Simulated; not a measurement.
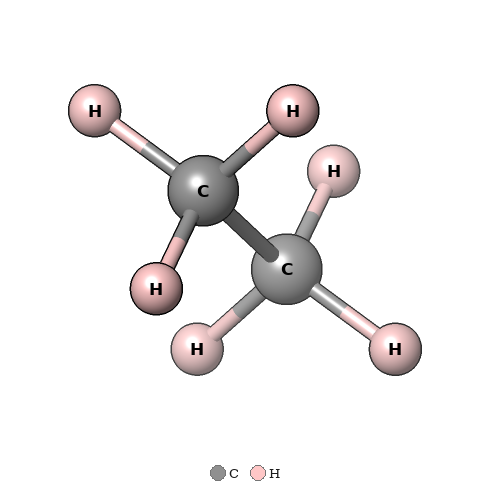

Distant atoms are faded towards the background colour. Computed geometry: PBE0-D4/def2-TZVP optimisation.

> Which symmetry elements does this geometry have?

It has 1 C3 axis, 3 C2 axes, 1 S6 axis, 3 mirror planes and a centre of inversion, so the point group is D3d. The group has 12 operations. The geometry is achiral, and symmetry forbids a dipole moment.

Cost: the PBE0-D4/def2-TZVP relaxation behind this (8 atoms in its input) took 2.6 s of wall time on 4 threads of AMD EPYC 7R13. The host was shared, and the program was a development build.
